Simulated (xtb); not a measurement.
Molecular dynamics, with input and output: C2H4AlCl

- system: C2H4AlCl, SMILES C=[CH][AlH][Cl]
- method: GFN2-xTB (xtb 6.7.1 later snapshot)

The geometry was optimised with GFN2-xTB.

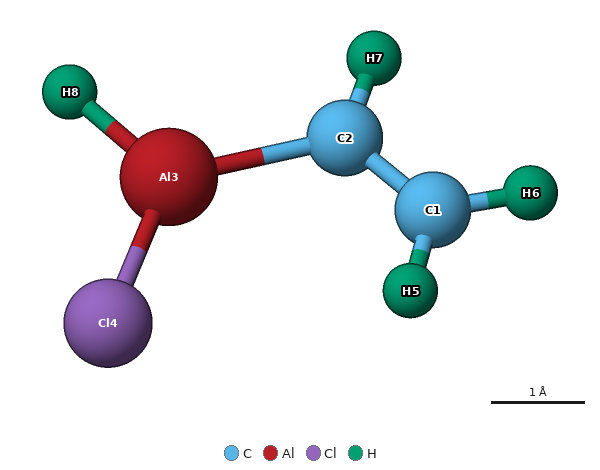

Figure 1. The starting structure (ball-and-stick view, seen at a tilt; atoms are numbered from 1 in the order of the input). Sticks mark near contacts.

The input (mol.coord)
```
$coord
     -0.649857916998      2.533971555033     -0.560511665825  c
      0.861488345694      0.926230362724      0.659514417494  c
      0.392628396913     -2.767806265694      0.293002035623  al
     -2.305314693953     -4.397260411175     -1.870734377073  cl
     -2.157405830179      1.860907801225     -1.770692276036  h
     -0.479102264376      4.568904235075     -0.428930035768  h
      2.339273072413      1.735278808460      1.844996307256  h
      2.172315769302     -4.568318419977      1.728078951925  h
$end
```

File xtb.inp
```
$md
   temp=500
   time=0.2
   step=0.5
   dump=20
   hmass=1
   shake=0
   nvt=false
$end
```

Hardware: 1 thread of Arm Neoverse V1, 24 GiB of memory available, shared host.

Launch command:
```bash
xtb --md --input xtb.inp --gfn 2 --parallel 1 -- mol.coord > xtb.out 2> xtb.err
```

The program's output
```
* xtb version 6.7.1
   ID    Z sym.   atoms
    1    6 c      1, 2
    2   13 al     3
    3   17 cl     4
    4    1 h      5-8

           -------------------------------------------------
          |                Calculation Setup                |
           -------------------------------------------------

          program call               : xtb --md --input xtb.inp --gfn 2 --parallel 1 -- mol.coord
          coordinate file            : mol.coord
          omp threads                :                     1

           -------------------------------------------------
          |                 G F N 2 - x T B                 |
           -------------------------------------------------

      * Hamiltonian:
        H0-scaling (s, p, d)           1.850000    2.230000    2.230000
        zeta-weighting                 0.500000
      * Dispersion:
        s8                             2.700000
        a1                             0.520000
        a2                             5.000000
        s9                             5.000000
      * Repulsion:
        kExp                           1.500000    1.000000
        rExp                           1.000000
      * Coulomb:
        alpha                          2.000000
        third order                    shell-resolved
        anisotropic                    true
        a3                             3.000000
        a5                             4.000000
        cn-shift                       1.200000
        cn-exp                         4.000000
        max-rad                        5.000000

          ...................................................
          :                      SETUP                      :
          :.................................................:
          :  # basis functions                  32          :
          :  # atomic orbitals                  30          :
          :  # shells                           14          :
          :  # electrons                        22          :
          :  max. iterations                   250          :
          :  Hamiltonian                  GFN2-xTB          :
          :  restarted?                      false          :
          :  GBSA solvation                  false          :
          :  PC potential                    false          :
          :  electronic temp.          300.0000000     K    :
          :  accuracy                    1.0000000          :
          :  -> integral cutoff          0.2500000E+02      :
          :  -> integral neglect         0.1000000E-07      :
          :  -> SCF convergence          0.1000000E-05 Eh   :
          :  -> wf. convergence          0.1000000E-03 e    :
          :  Broyden damping             0.4000000          :
          :  net charge                          0          :
          :  unpaired electrons                  0          :
          ...................................................

 iter      E             dE          RMSdq      gap      omega  full diag
   1    -12.0236608 -0.120237E+02  0.184E+01    3.89       0.0  T
   2    -12.0689118 -0.452510E-01  0.948E+00    3.76       1.0  T
   3    -12.0540603  0.148516E-01  0.630E+00    4.13       1.0  T
   4    -12.0844618 -0.304016E-01  0.138E+00    3.78       1.0  T
   5    -12.0868726 -0.241075E-02  0.931E-01    3.98       1.0  T
   6    -12.0887411 -0.186855E-02  0.655E-01    3.93       1.0  T
   7    -12.0890129 -0.271802E-03  0.156E-01    3.93       1.0  T
   8    -12.0890299 -0.169656E-04  0.625E-02    3.93       1.0  T
   9    -12.0890281  0.173597E-05  0.340E-02    3.93       1.0  T
  10    -12.0890317 -0.352485E-05  0.130E-02    3.93       2.7  T
  11    -12.0890316  0.102478E-06  0.144E-02    3.93       2.5  T
  12    -12.0890322 -0.652082E-06  0.359E-03    3.93       9.9  T
  13    -12.0890322 -0.142967E-07  0.139E-03    3.93      25.5  T
  14    -12.0890322 -0.404619E-08  0.293E-04    3.93     120.6  T
  15    -12.0890322 -0.176154E-09  0.953E-05    3.93     370.9  T

   *** convergence criteria satisfied after 15 iterations ***

         #    Occupation            Energy/Eh            Energy/eV
      -------------------------------------------------------------
         1        2.0000           -1.0494830             -28.5579
       ...           ...                  ...                  ...
         5        2.0000           -0.4904913             -13.3469
         6        2.0000           -0.4578509             -12.4588
         7        2.0000           -0.4478646             -12.1870
         8        2.0000           -0.4477305             -12.1834
         9        2.0000           -0.4266791             -11.6105
        10        2.0000           -0.4221122             -11.4863
        11        2.0000           -0.3880622             -10.5597 (HOMO)
        12                         -0.2435561              -6.6275 (LUMO)
        13                         -0.2206924              -6.0053
        14                         -0.1742159              -4.7407
        15                         -0.1252091              -3.4071
        16                         -0.0904754              -2.4620
       ...                                ...                  ...
        30                          1.2128964              33.0046
      -------------------------------------------------------------
                  HL-Gap            0.1445061 Eh            3.9322 eV
             Fermi-level           -0.3158091 Eh           -8.5936 eV

 SCC (total)                   0 d,  0 h,  0 min,  0.005 sec
 SCC setup                      ...        0 min,  0.000 sec (  1.248%)
 Dispersion                     ...        0 min,  0.000 sec (  0.561%)
 classical contributions        ...        0 min,  0.000 sec (  0.128%)
 integral evaluation            ...        0 min,  0.001 sec ( 12.624%)
 iterations                     ...        0 min,  0.003 sec ( 61.827%)
 molecular gradient             ...        0 min,  0.001 sec ( 22.086%)
 printout                       ...        0 min,  0.000 sec (  1.264%)

         :::::::::::::::::::::::::::::::::::::::::::::::::::::
         ::                     SUMMARY                     ::
         :::::::::::::::::::::::::::::::::::::::::::::::::::::
         :: total energy             -11.959356611446 Eh    ::
         :: gradient norm              0.000071124558 Eh/a0 ::
         :: HOMO-LUMO gap              3.932210464191 eV    ::
         ::.................................................::
         :: SCC energy               -12.089029435334 Eh    ::
         :: -> isotropic ES            0.029319069536 Eh    ::
         :: -> anisotropic ES          0.003021240184 Eh    ::
         :: -> anisotropic XC         -0.000331501712 Eh    ::
         :: -> dispersion             -0.004297299541 Eh    ::
         :: repulsion energy           0.129672823888 Eh    ::
         :: add. restraining           0.000000000000 Eh    ::
         :: total charge               0.000000000000 e     ::
         :::::::::::::::::::::::::::::::::::::::::::::::::::::

           -------------------------------------------------
          |                Property Printout                |
           -------------------------------------------------

    * Orbital Energies and Occupations

         #    Occupation            Energy/Eh            Energy/eV
      -------------------------------------------------------------
         1        2.0000           -1.0494830             -28.5579
         2        2.0000           -0.6125627             -16.6687
         3        2.0000           -0.5473166             -14.8932
         4        2.0000           -0.5166061             -14.0576
         5        2.0000           -0.4904913             -13.3469
         6        2.0000           -0.4578509             -12.4588
         7        2.0000           -0.4478646             -12.1870
         8        2.0000           -0.4477305             -12.1834
         9        2.0000           -0.4266791             -11.6105
        10        2.0000           -0.4221122             -11.4863
        11        2.0000           -0.3880622             -10.5597 (HOMO)
        12                         -0.2435561              -6.6275 (LUMO)
        13                         -0.2206924              -6.0053
        14                         -0.1742159              -4.7407
        15                         -0.1252091              -3.4071
        16                         -0.0904754              -2.4620
        17                         -0.0895907              -2.4379
        18                         -0.0138555              -0.3770
        19                          0.0213103               0.5799
        20                          0.0231507               0.6300
        21                          0.0256922               0.6991
        22                          0.0418979               1.1401
       ...                                ...                  ...
        30                          1.2128964              33.0046
      -------------------------------------------------------------
                  HL-Gap            0.1445061 Eh            3.9322 eV
             Fermi-level           -0.3158091 Eh           -8.5936 eV

     #   Z          covCN         q      C6AA      α(0)
     1   6          2.874    -0.059    29.462     8.898
     2   6          2.743    -0.131    31.320     9.163
     3  13          2.532     0.332    95.844    20.077
     4  17          0.769    -0.157   103.905    15.593
     5   1          0.925     0.055     2.255     2.348
     6   1          0.925     0.039     2.458     2.452
     7   1          0.925     0.052     2.294     2.368
     8   1          0.883    -0.132     6.833     4.092

 Mol. C6AA /au·bohr⁶  :       1434.860956
 Mol. C8AA /au·bohr⁸  :      59225.956804
 Mol. α(0) /au        :         64.991404

Wiberg/Mayer (AO) data.
largest (>0.10) Wiberg bond orders for each atom

 ---------------------------------------------------------------------------
     #   Z sym  total        # sym  WBO       # sym  WBO       # sym  WBO
 ---------------------------------------------------------------------------
     1   6      3.991 --     2      1.905     6      0.969     5      0.954
                             3      0.157
     2   6      3.929 --     1      1.905     3      0.996     7      0.931
     3  13      3.504 --     4      1.383     2      0.996     8      0.882
                             1      0.157
     4  17      1.470 --     3      1.383
     5   1      0.997 --     1      0.954
     6   1      0.998 --     1      0.969
     7   1      0.997 --     2      0.931
     8   1      0.983 --     3      0.882
 ---------------------------------------------------------------------------

Topologies differ in total number of bonds
Writing topology from bond orders to xtbtopo.mol

molecular dipole:
                 x           y           z       tot (Debye)
 q only:        0.117       0.476       0.092
   full:        0.073       0.563       0.057       1.450
molecular quadrupole (traceless):
                xx          xy          yy          xz          yz          zz
 q only:        0.623      -1.133      -1.761      -1.179      -0.922       1.138
  q+dip:        0.010      -0.629       0.280       0.679      -0.535      -0.290
   full:        0.762      -0.208      -2.875      -3.077      -0.173       2.113

           -------------------------------------------------
          | TOTAL ENERGY              -11.959356611446 Eh   |
          | GRADIENT NORM               0.000071124558 Eh/α |
          | HOMO-LUMO GAP               3.932210464191 eV   |
           -------------------------------------------------
           -------------------------------------------------
          |               Molecular Dynamics                |
           -------------------------------------------------
 trajectories on xtb.trj or xtb.trj.<n>

 MD time /ps        :    0.20
 dt /fs             :    0.50
 SCC accuracy       :    2.00
 temperature /K     :  500.00
 max steps          :   400
 block length (av.) :  5000
 dumpstep(trj) /fs  :   20.00    40
 dumpstep(coords)/fs: 1000.00  2000
 H atoms mass (amu) :     1
 # deg. of freedom  :    24
 SHAKE off
         time (ps)    <Epot>      Ekin   <T>   T     Etot       error
      0    0.00      0.00000   0.0950    0.    0.   -11.86435    0.0000
    200    0.10    -11.85943   0.0466 1153. 1227.   -11.87414   -0.0005
 average properties
 Epot               :  -11.889769494723245
 Epot (accurate SCC):  -11.919675632085964
 Ekin               :   4.4664075931954907E-002
 Etot               :  -11.845105418791290
 T                  :   1175.3177482463623
 normal exit of md()

------------------------------------------------------------------------
------------------------------------------------------------------------
 total:
 *  cpu-time:     0 d,  0 h,  0 min,  1.493 sec
 * ratio c/w:     1.000 speedup
 SCF:
 *  cpu-time:     0 d,  0 h,  0 min,  0.005 sec
 * ratio c/w:     1.000 speedup
 MD:
 *  cpu-time:     0 d,  0 h,  0 min,  1.481 sec
 * ratio c/w:     1.000 speedup
```

Standard error
```
normal termination of xtb
```

Trajectory as extended XYZ (Å, eV, eV/Å), 10 frames, from step=0 to step=9
```
8
Properties=species:S:1:pos:R:3 step=0 time_fs=0.0 energy=-325.43067
C    -0.3439    1.3409   -0.2966
C     0.4559    0.4901    0.3490
Al    0.2078   -1.4647    0.1550
Cl   -1.2199   -2.3269   -0.9899
H    -1.1417    0.9848   -0.9370
H    -0.2535    2.4178   -0.2270
H     1.2379    0.9183    0.9763
H     1.1495   -2.4175    0.9145
8
Properties=species:S:1:pos:R:3 step=1 time_fs=20.0 energy=-324.18296
C    -0.2014    1.5686   -0.2303
C     0.2574    0.4336    0.2317
Al    0.1563   -1.4916    0.2126
Cl   -1.1765   -2.3900   -0.9862
H    -1.4268    1.7805   -0.4806
H     0.4071    2.5661   -0.5233
H     1.3116    0.5955    0.5878
H     1.4993   -2.1982    0.1297
8
Properties=species:S:1:pos:R:3 step=2 time_fs=40.0 energy=-324.11310
C    -0.1359    1.7713   -0.1670
C     0.2750    0.5948    0.2736
Al    0.1363   -1.5392    0.1559
Cl   -1.1949   -2.5016   -0.9921
H    -1.2326    2.2505   -0.2442
H     0.4572    2.7529   -0.4291
H     1.3513    0.4576   -0.0563
H     1.4060   -1.8489    0.9192
8
Properties=species:S:1:pos:R:3 step=3 time_fs=60.0 energy=-324.44573
C    -0.1131    1.7976    0.0248
C     0.4069    0.5762    0.0260
Al    0.1223   -1.3367    0.1427
Cl   -1.2208   -2.6409   -0.9988
H    -1.0597    2.1101   -0.0729
H     0.4435    2.7174   -0.0019
H     1.4123    0.5486    0.4194
H     0.6262   -2.3830    1.1084
8
Properties=species:S:1:pos:R:3 step=4 time_fs=80.0 energy=-324.67993
C    -0.0834    1.6938    0.1674
C     0.6957    0.6728   -0.0825
Al   -0.1125   -1.2910    0.0163
Cl   -1.1522   -2.6791   -0.9367
H    -1.1080    1.7213   -0.1805
H     0.1097    2.4631    0.8143
H     1.7668    0.6880    0.2912
H     0.7301   -1.6684    1.3276
8
Properties=species:S:1:pos:R:3 step=5 time_fs=100.0 energy=-324.38057
C    -0.0604    1.5200    0.3157
C     0.7313    0.5840   -0.1059
Al   -0.1599   -1.0882   -0.0836
Cl   -1.1217   -2.7387   -0.8971
H    -1.0998    1.3902   -0.2077
H     0.3872    2.4618    0.6305
H     1.8352    0.7012    0.1040
H    -0.1298   -1.5557    1.5155
8
Properties=species:S:1:pos:R:3 step=6 time_fs=120.0 energy=-324.42084
C    -0.0319    1.5324    0.3184
C     0.8530    0.6543   -0.1767
Al   -0.2553   -1.1094   -0.0823
Cl   -1.0840   -2.7597   -0.8921
H    -0.9943    1.0512    0.5868
H     0.5313    2.3312    0.8230
H     1.8811    0.9048   -0.1281
H    -0.9908   -0.9675    1.3672
8
Properties=species:S:1:pos:R:3 step=7 time_fs=140.0 energy=-324.56696
C     0.1199    1.5502    0.4849
C     0.8847    0.6506   -0.2576
Al   -0.3837   -1.0914   -0.0081
Cl   -1.0257   -2.7968   -0.9345
H    -0.7509    1.1742    0.9113
H     0.2232    2.6362    0.2126
H     1.5760    0.9160   -1.0055
H    -1.4263   -0.7438    1.0028
8
Properties=species:S:1:pos:R:3 step=8 time_fs=160.0 energy=-324.44255
C     0.3203    1.6170    0.4830
C     0.6135    0.4346   -0.2913
Al   -0.5079   -0.9891    0.0503
Cl   -0.9313   -2.8231   -0.9752
H    -0.0411    1.6381    1.4803
H     0.7862    2.5791    0.1655
H     1.1757    0.5735   -1.2447
H    -1.4473   -0.8460    1.0160
8
Properties=species:S:1:pos:R:3 step=9 time_fs=180.0 energy=-323.92289
C     0.6778    1.6643    0.4557
C     0.4446    0.4967   -0.4036
Al   -0.7938   -1.1246    0.0951
Cl   -0.7926   -2.7591   -0.9722
H     0.1174    1.7114    1.4411
H     1.1715    2.6058    0.4127
H     1.0856    0.6429   -1.3188
H    -1.3662   -0.9408    1.2468
```

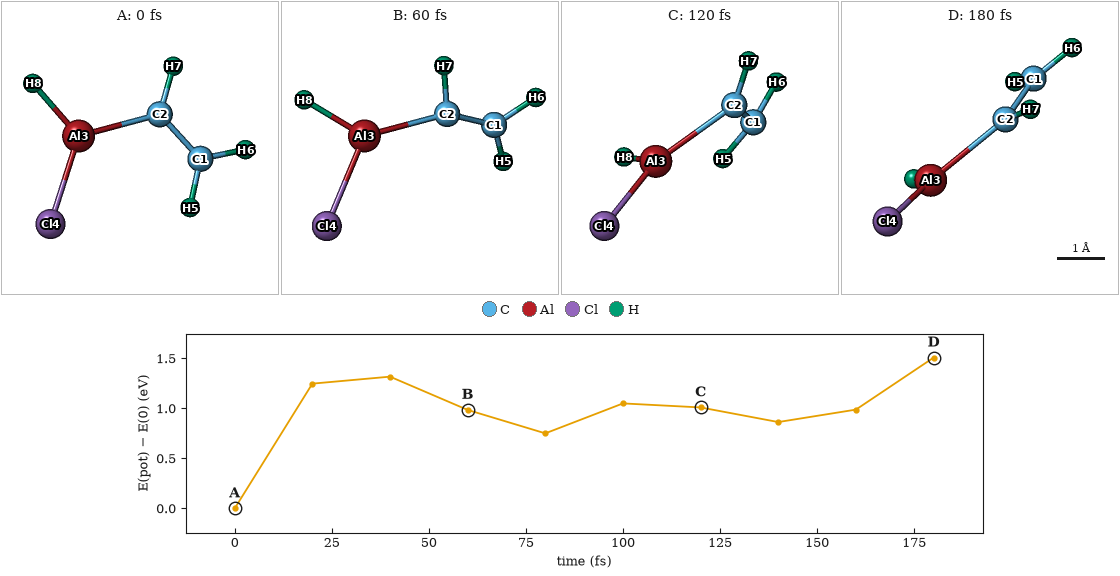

Figure 2. Frames of the molecular dynamics (ball-and-stick, seen at a tilt) above the curves, on which the letters mark them. The trajectory kept here has 10 frames over 180 fs. The potential energy ends 1.508 eV above its first value. After an unweighted best fit of the last frame on the first, the root-mean-square displacement is 1.46 Å, and H8 has moved furthest (2.85 Å).

Key numbers

| quantity | value |
| --- | --- |
| outcome | finished |
| trajectory | 10 frames kept, 180 fs |
| electrons treated | 22 |
| potential energy (first step) | −11.959357 hartree |
| dispersion energy (first step) | −0.004297 hartree |
| basis functions (first step) | 32 |
| wall time | 1.5 s |
| peak memory | 0.072 GiB |

Remarks

Settings chosen away from the usual ones: method = gfn2-xtb; task = md; geo = {"prev": "A"}; x = {"md_temperature": 500, "md_time": 0.2, "time_step": 0.5, "md_dump": 20, "hydrogen_mass": 1, "shake": 0, "nvt": "false"}. So short a trajectory is not equilibrated.
